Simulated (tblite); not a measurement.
**Geometry relaxation, with input and output: GeBSiNH8 (part 1 of 4)**

- system: GeBSiNH8
- method: GFN2-xTB geometry optimisation, gas phase (tblite 0.8.0)

It belongs to a series of runs on one base structure; here: H on Ge replaced by BH2.

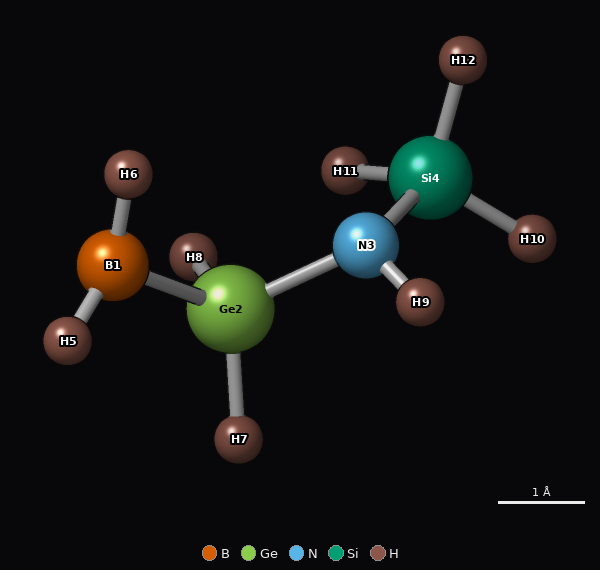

Fig. 1: The starting structure (ball-and-stick view, seen at a tilt; atoms are numbered from 1 in the order of the input). Sticks mark near contacts.

Key numbers:

| quantity | value |
| --- | --- |
| outcome | converged |
| total energy | −323.4825 eV |
| hardware | 1 CPU thread, shared host |
| wall time | 3.5 s |
| peak memory | 0.18 GiB |

Input:
```
{"job": {"kind": "relax", "xc": "GFN2-xTB", "basis": "xTB"}, "charge": 0, "multiplicity": 1}
B      2.466700     0.322500     0.616200
Ge     0.787600    -0.640100    -0.030700
N     -0.444200     0.665200    -0.408900
Si    -2.004800     0.194800     0.299100
H      3.427500     0.116700     0.001500
H      2.243300     1.317800     1.221100
H      1.082200    -1.544100    -1.247300
H      0.254500    -1.557200     1.121600
H     -0.511700     0.903700    -1.420100
H     -2.965400    -0.138800    -0.739700
H     -1.770900    -0.926900     1.216100
H     -2.563600     1.285500     1.109800
```

The first line tells a small driver script what to run in tblite; the rest is the geometry in Å.

Launch command:
```bash
OMP_NUM_THREADS=1 python <driver script> task.json out
```

What the program printed:
```
step      E/eV     max force
  0    -322.83113    1.698
  1    -322.94253    0.991
  2    -323.04719    1.050
  3    -323.10156    1.030
  4    -323.18213    0.894
  5    -323.22015    0.636
  6    -323.25168    0.541
  7    -323.27455    0.547
  8    -323.29840    0.510
  9    -323.31917    0.449
 10    -323.33566    0.293
 11    -323.34798    0.308
 12    -323.36017    0.351
 13    -323.37227    0.372
 14    -323.38344    0.298
 15    -323.39085    0.210
 16    -323.39540    0.158
 17    -323.39947    0.192
 18    -323.40341    0.172
 19    -323.40662    0.150
 20    -323.40882    0.137
 21    -323.41050    0.169
 22    -323.41193    0.095
 23    -323.41302    0.114
 24    -323.41368    0.088
 25    -323.41427    0.054
 26    -323.41486    0.078
 27    -323.41538    0.075
 28    -323.41581    0.050
 29    -323.41615    0.066
 30    -323.41651    0.077
 31    -323.41695    0.073
 32    -323.41752    0.077
 33    -323.41813    0.066
 34    -323.41860    0.059
 35    -323.41890    0.045
 36    -323.41914    0.044
 37    -323.41948    0.064
 38    -323.41991    0.069
 39    -323.42026    0.054
 40    -323.42046    0.035
 41    -323.42061    0.037
 42    -323.42080    0.044
 43    -323.42107    0.046
 44    -323.42132    0.041
 45    -323.42146    0.024
 46    -323.42151    0.017
 47    -323.42155    0.022
 48    -323.42163    0.032
 49    -323.42176    0.045
 50    -323.42193    0.051
 51    -323.42208    0.042
 52    -323.42219    0.026
 53    -323.42227    0.023
 54    -323.42237    0.031
 55    -323.42251    0.040
 56    -323.42265    0.038
 57    -323.42274    0.023
 58    -323.42280    0.025
 59    -323.42289    0.029
 60    -323.42302    0.036
 61    -323.42321    0.048
 62    -323.42341    0.042
 63    -323.42356    0.028
 64    -323.42367    0.024
 65    -323.42379    0.023
 66    -323.42396    0.033
 67    -323.42434    0.052
 68    -323.42089    0.306
 69    -323.42491    0.104
 70    -323.42544    0.093
 71    -323.41572    0.601
 72    -323.42613    0.050
 73    -323.42669    0.064
 74    -323.41859    0.602
 75    -323.42785    0.047
 76    -323.42861    0.038
 77    -323.42340    0.464
 78    -323.42973    0.037
 79    -323.43027    0.040
 80    -323.43079    0.147
 81    -323.43122    0.067
 82    -323.43152    0.044
 83    -323.43287    0.043
 84    -323.43356    0.049
 85    -323.43424    0.044
 86    -323.43491    0.049
 87    -323.43543    0.062
 88    -323.43587    0.056
 89    -323.43615    0.050
 90    -323.43659    0.085
 91    -323.43704    0.080
 92    -323.43758    0.072
 93    -323.43813    0.042
 94    -323.43835    0.088
 95    -323.43863    0.035
 96    -323.43876    0.035
 97    -323.43913    0.073
 98    -323.43949    0.060
 99    -323.44031    0.063
100    -323.44074    0.052
101    -323.44081    0.078
102    -323.44109    0.022
103    -323.44114    0.018
104    -323.44119    0.020
105    -323.44122    0.023
106    -323.44135    0.027
107    -323.44151    0.031
108    -323.44178    0.043
109    -323.44216    0.056
110    -323.44264    0.065
111    -323.44313    0.067
112    -323.44180    0.239
113    -323.44366    0.065
114    -323.44391    0.060
115    -323.44428    0.036
116    -323.44477    0.045
117    -323.44509    0.056
118    -323.44557    0.067
119    -323.44611    0.083
120    -323.44739    0.079
121    -323.44835    0.067
122    -323.44910    0.056
123    -323.44902    0.180
124    -323.45003    0.071
125    -323.45033    0.068
126    -323.45094    0.077
127    -323.45112    0.036
128    -323.45129    0.036
129    -323.45196    0.047
130    -323.45254    0.103
131    -323.45302    0.072
132    -323.45350    0.063
133    -323.45384    0.194
134    -323.45436    0.071
135    -323.45486    0.058
136    -323.45555    0.070
137    -323.45611    0.099
138    -323.45628    0.083
139    -323.45677    0.039
140    -323.45697    0.039
141    -323.45712    0.025
142    -323.45717    0.028
143    -323.45726    0.030
144    -323.45740    0.035
145    -323.45753    0.037
146    -323.45764    0.029
147    -323.45775    0.030
148    -323.45791    0.042
149    -323.45821    0.058
150    -323.45878    0.076
151    -323.45971    0.097
152    -323.46099    0.102
153    -323.46261    0.101
154    -323.46439    0.117
155    -323.44373    0.695
156    -323.46588    0.132
157    -323.46683    0.087
158    -323.46911    0.218
159    -323.47041    0.130
160    -323.47170    0.090
161    -323.47260    0.090
162    -323.47324    0.132
163    -323.47401    0.089
164    -323.47463    0.049
165    -323.47517    0.068
166    -323.47546    0.085
167    -323.47597    0.093
168    -323.47662    0.077
169    -323.47745    0.053
170    -323.47812    0.091
171    -323.47841    0.083
172    -323.47920    0.063
173    -323.47968    0.077
174    -323.48023    0.088
175    -323.48060    0.046
176    -323.48093    0.056
177    -323.48113    0.030
178    -323.48132    0.040
179    -323.48151    0.037
180    -323.48162    0.028
181    -323.48175    0.033
182    -323.48188    0.029
183    -323.48202    0.036
184    -323.48216    0.035
185    -323.48228    0.024
186    -323.48233    0.016
187    -323.48235    0.018
188    -323.48237    0.015
189    -323.48241    0.019
190    -323.48243    0.019
191    -323.48246    0.014
192    -323.48248    0.010
```

Trajectory as extended XYZ (Å, eV, eV/Å), 66 of the 193 frames kept, from step=0 to step=192:
```
12
Properties=species:S:1:pos:R:3:forces:R:3 step=0 energy=-322.83113
B     2.4667    0.3225    0.6162   -0.9490   0.5850  -0.6130
Ge    0.7876   -0.6401   -0.0307    1.5200  -0.4300   0.6220
N    -0.4442    0.6652   -0.4089   -1.2910  -0.3730  -0.6820
Si   -2.0048    0.1948    0.2991    0.1690   0.5290   0.0250
H     3.4275    0.1167    0.0015    0.4020   0.1170   0.3800
H     2.2433    1.3178    1.2211    0.5290  -0.4660  -0.0160
H     1.0822   -1.5441   -1.2473   -0.3810   0.0520   0.1920
H     0.2545   -1.5572    1.1216    0.1060   0.1150  -0.6760
H    -0.5117    0.9037   -1.4201    0.1040  -0.1920   1.1600
H    -2.9654   -0.1388   -0.7397   -0.0950  -0.1160  -0.1890
H    -1.7709   -0.9269    1.2161   -0.3020   0.0780  -0.0900
H    -2.5636    1.2855    1.1098    0.1890   0.1010  -0.1140
12
Properties=species:S:1:pos:R:3:forces:R:3 step=3 energy=-323.10156
B     2.4284    0.3625    0.5592    0.5100   0.2770  -0.3130
Ge    0.8632   -0.6606   -0.0005   -0.5290   0.0730  -0.3570
N    -0.4984    0.6073   -0.4127    0.6020  -0.7680   0.3290
Si   -2.0149    0.2189    0.2983   -0.5610  -0.2650   0.0300
H     3.4482    0.1299    0.0392    0.1400   0.1510   0.2660
H     2.2816    1.2947    1.2282    0.1920   0.1430   0.2130
H     1.0535   -1.5404   -1.2307   -0.1570  -0.0250   0.1050
H     0.2651   -1.5504    1.0697    0.0990  -0.0820  -0.2200
H    -0.5081    0.8996   -1.3749    0.0030   0.0800  -0.0330
H    -2.9707   -0.1461   -0.7493   -0.0850  -0.0160  -0.0250
H    -1.7964   -0.9177    1.2074   -0.2480   0.0890  -0.0480
H    -2.5504    1.3015    1.1047    0.0350   0.3430   0.0540
12
Properties=species:S:1:pos:R:3:forces:R:3 step=6 energy=-323.25168
B     2.4468    0.4330    0.4834    0.1520  -0.0700   0.3250
Ge    0.8794   -0.6610   -0.0207    0.0860   0.1320  -0.1310
N    -0.5059    0.4704   -0.3945   -0.4980   0.1160  -0.1780
Si   -2.0721    0.2172    0.2991    0.0790   0.0170   0.0090
H     3.4999    0.1596    0.0977    0.3230   0.0580  -0.1270
H     2.3398    1.2919    1.2582   -0.0040   0.1590  -0.0020
H     1.0100   -1.5485   -1.2129    0.0570  -0.2550  -0.2960
H     0.2851   -1.5626    1.0061    0.0930  -0.1600   0.1830
H    -0.5005    0.8996   -1.3128    0.0710  -0.0060   0.2790
H    -2.9943   -0.1544   -0.7669   -0.2100   0.0610  -0.0710
H    -1.8547   -0.9045    1.2002   -0.2160  -0.1280   0.1780
H    -2.5325    1.3586    1.1018    0.0670   0.0760  -0.1680
12
Properties=species:S:1:pos:R:3:forces:R:3 step=9 energy=-323.31917
B     2.4918    0.4533    0.4932    0.0360  -0.1990   0.0870
Ge    0.8868   -0.6470   -0.0541    0.2630  -0.2980   0.2080
N    -0.5548    0.4093   -0.3961    0.0920   0.0170  -0.0280
Si   -2.1083    0.2081    0.3033   -0.2890  -0.0940   0.0730
H     3.5655    0.1854    0.1103   -0.1180   0.0980   0.0300
H     2.3666    1.3169    1.2727    0.0120  -0.0400  -0.1360
H     0.9988   -1.5864   -1.2446    0.0860   0.0460  -0.0360
H     0.3138   -1.5889    1.0001    0.2690   0.1410  -0.0770
H    -0.4900    0.9101   -1.2622   -0.0930   0.2560  -0.1150
H    -3.0364   -0.1467   -0.7811   -0.0980   0.1170   0.1200
H    -1.9178   -0.9142    1.2220   -0.1960   0.0120   0.0640
H    -2.5147    1.3996    1.0751    0.0360  -0.0570  -0.1900
12
Properties=species:S:1:pos:R:3:forces:R:3 step=12 energy=-323.36017
B     2.5229    0.4405    0.5141   -0.1300  -0.0690  -0.0830
Ge    0.9170   -0.6664   -0.0587   -0.1200   0.1030  -0.1420
N    -0.5797    0.3699   -0.4034    0.2090  -0.1380   0.0120
Si   -2.1479    0.1916    0.3079    0.3180  -0.0210  -0.1480
H     3.5983    0.2139    0.1196   -0.0600  -0.0090   0.0230
H     2.3845    1.3283    1.2637   -0.0250  -0.0920  -0.0780
H     1.0061   -1.6051   -1.2700    0.1280   0.1600   0.1340
H     0.3675   -1.5933    0.9934    0.1210  -0.0360   0.0850
H    -0.4966    0.9453   -1.2309   -0.1170   0.0060   0.1900
H    -3.0826   -0.1261   -0.7763   -0.1300   0.0550   0.0730
H    -1.9880   -0.9204    1.2469   -0.1460   0.0430   0.0030
H    -2.5002    1.4213    1.0324   -0.0480  -0.0020  -0.0700
12
Properties=species:S:1:pos:R:3:forces:R:3 step=15 energy=-323.39085
B     2.5235    0.4196    0.5141   -0.0310   0.1290  -0.1210
Ge    0.9333   -0.6743   -0.0703   -0.0120   0.1260  -0.0150
N    -0.5690    0.3300   -0.4084   -0.1360   0.0430  -0.0420
Si   -2.1414    0.1778    0.2948    0.0250   0.0600   0.0210
H     3.6057    0.2310    0.1299    0.0280  -0.1370  -0.0410
H     2.3910    1.3199    1.2437   -0.1090  -0.0260   0.0410
H     1.0324   -1.5935   -1.2694    0.1250  -0.0110  -0.0450
H     0.4264   -1.5970    0.9980    0.0190  -0.0970   0.0990
H    -0.5177    0.9743   -1.1874    0.0810  -0.0900   0.1720
H    -3.1299   -0.1019   -0.7580    0.0230   0.0130   0.0400
H    -2.0578   -0.9169    1.2630   -0.0340   0.0300  -0.0440
H    -2.4954    1.4304    0.9885    0.0230  -0.0400  -0.0640
12
Properties=species:S:1:pos:R:3:forces:R:3 step=18 energy=-323.40341
B     2.5301    0.4375    0.4905    0.0280   0.0410  -0.0200
Ge    0.9417   -0.6660   -0.0809    0.0000  -0.1380   0.0980
N    -0.5855    0.2900   -0.4105    0.0020  -0.0020   0.0210
Si   -2.1528    0.1762    0.2932   -0.1630  -0.0210   0.0500
H     3.6237    0.2276    0.1382   -0.0920  -0.0880  -0.0440
H     2.3897    1.3161    1.2449   -0.0800   0.0150  -0.0020
H     1.0549   -1.5944   -1.2766    0.1000   0.0200  -0.0250
H     0.4645   -1.6129    1.0014    0.0850   0.0450  -0.0350
H    -0.5143    0.9823   -1.1373    0.0730   0.0840  -0.0530
H    -3.1560   -0.0891   -0.7484    0.0300   0.0000  -0.0050
H    -2.1090   -0.9112    1.2668    0.0110  -0.0080  -0.0020
H    -2.4858    1.4431    0.9573    0.0050   0.0520   0.0160
12
Properties=species:S:1:pos:R:3:forces:R:3 step=21 energy=-323.41050
B     2.5272    0.4446    0.4790   -0.0950  -0.0490   0.0360
Ge    0.9435   -0.6734   -0.0750   -0.0080   0.0340  -0.0800
N    -0.5920    0.2828   -0.4110    0.0100  -0.1250   0.1140
Si   -2.1640    0.1749    0.2956    0.0600   0.0180  -0.0330
H     3.6133    0.2068    0.1293   -0.0250  -0.0040  -0.0230
H     2.3688    1.3136    1.2402    0.0180   0.0500  -0.0270
H     1.0913   -1.5869   -1.2825    0.0280   0.0130   0.0290
H     0.4961   -1.6176    1.0105    0.0060  -0.0350   0.0060
H    -0.5038    0.9950   -1.1167    0.0460   0.0650  -0.0420
H    -3.1656   -0.0806   -0.7406   -0.0470  -0.0350  -0.0930
H    -2.1306   -0.9095    1.2685    0.0260  -0.0420   0.0360
H    -2.4830    1.4497    0.9414   -0.0180   0.1090   0.0770
12
Properties=species:S:1:pos:R:3:forces:R:3 step=24 energy=-323.41368
B     2.5166    0.4423    0.4802   -0.0100  -0.0090   0.0280
Ge    0.9406   -0.6745   -0.0762    0.0090   0.0010   0.0130
N    -0.5894    0.2838   -0.4063   -0.0250   0.0230  -0.0340
Si   -2.1633    0.1785    0.2958   -0.0210   0.0310   0.0120
H     3.6006    0.1979    0.1228   -0.0450   0.0230   0.0120
H     2.3627    1.3179    1.2365    0.0290   0.0220  -0.0430
H     1.1022   -1.5831   -1.2803    0.0070  -0.0210  -0.0140
H     0.4981   -1.6199    1.0124    0.0030  -0.0300  -0.0210
H    -0.4952    0.9957   -1.1175    0.0100  -0.0440   0.0760
H    -3.1640   -0.0847   -0.7484    0.0240   0.0000  -0.0020
H    -2.1222   -0.9122    1.2690    0.0080   0.0310  -0.0210
H    -2.4853    1.4577    0.9507    0.0110  -0.0240  -0.0040
12
Properties=species:S:1:pos:R:3:forces:R:3 step=27 energy=-323.41538
B     2.5113    0.4436    0.4799    0.0050   0.0090   0.0110
Ge    0.9432   -0.6762   -0.0787   -0.0410  -0.0540   0.0330
N    -0.5964    0.2689   -0.4052    0.0090  -0.0250   0.0180
Si   -2.1720    0.1830    0.2965    0.0000  -0.0210  -0.0120
H     3.5932    0.1974    0.1238    0.0070   0.0020  -0.0040
H     2.3656    1.3257    1.2278   -0.0010   0.0460  -0.0110
H     1.1151   -1.5849   -1.2832   -0.0060   0.0020  -0.0030
H     0.5134   -1.6304    1.0083   -0.0020  -0.0270  -0.0250
H    -0.4871    0.9969   -1.0940   -0.0060   0.0390  -0.0110
H    -3.1695   -0.0833   -0.7526    0.0370   0.0210   0.0270
H    -2.1336   -0.9083    1.2691   -0.0020   0.0370  -0.0140
H    -2.4819    1.4670    0.9471    0.0000  -0.0280  -0.0090
12
Properties=species:S:1:pos:R:3:forces:R:3 step=30 energy=-323.41651
B     2.5071    0.4430    0.4840   -0.0050   0.0210  -0.0180
Ge    0.9401   -0.6831   -0.0758    0.0300   0.0060   0.0010
N    -0.5980    0.2623   -0.4042    0.0230   0.0050  -0.0100
Si   -2.1740    0.1843    0.2953    0.0350  -0.0010  -0.0020
H     3.5875    0.1981    0.1232    0.0160  -0.0110  -0.0010
H     2.3674    1.3372    1.2191   -0.0210   0.0230  -0.0110
H     1.1205   -1.5857   -1.2849   -0.0130   0.0130   0.0080
H     0.5183   -1.6418    1.0038   -0.0380  -0.0650   0.0180
H    -0.4839    1.0002   -1.0824    0.0030   0.0160  -0.0010
H    -3.1664   -0.0802   -0.7528   -0.0170   0.0090  -0.0250
H    -2.1368   -0.9017    1.2678   -0.0050  -0.0250   0.0360
H    -2.4807    1.4667    0.9456   -0.0080   0.0100   0.0040
12
Properties=species:S:1:pos:R:3:forces:R:3 step=32 energy=-323.41752
B     2.5023    0.4447    0.4865    0.0200   0.0220  -0.0210
Ge    0.9373   -0.6897   -0.0710    0.0690   0.0240   0.0240
N    -0.5946    0.2619   -0.4034    0.0090   0.0430  -0.0420
Si   -2.1702    0.1852    0.2942    0.0040   0.0070   0.0230
H     3.5823    0.1960    0.1210   -0.0170   0.0060   0.0210
H     2.3651    1.3505    1.2111   -0.0210  -0.0230  -0.0410
H     1.1219   -1.5843   -1.2844   -0.0100   0.0070   0.0020
H     0.5131   -1.6577    1.0017   -0.0380  -0.0390   0.0010
H    -0.4806    1.0039   -1.0788    0.0200  -0.0250   0.0280
H    -3.1604   -0.0776   -0.7553   -0.0280   0.0040  -0.0320
H    -2.1331   -0.8982    1.2688   -0.0080  -0.0410   0.0390
H    -2.4817    1.4645    0.9484   -0.0010   0.0150  -0.0020
```

Hardware used: one thread of Intel Xeon at 2.5 GHz. The machine was shared with other jobs.
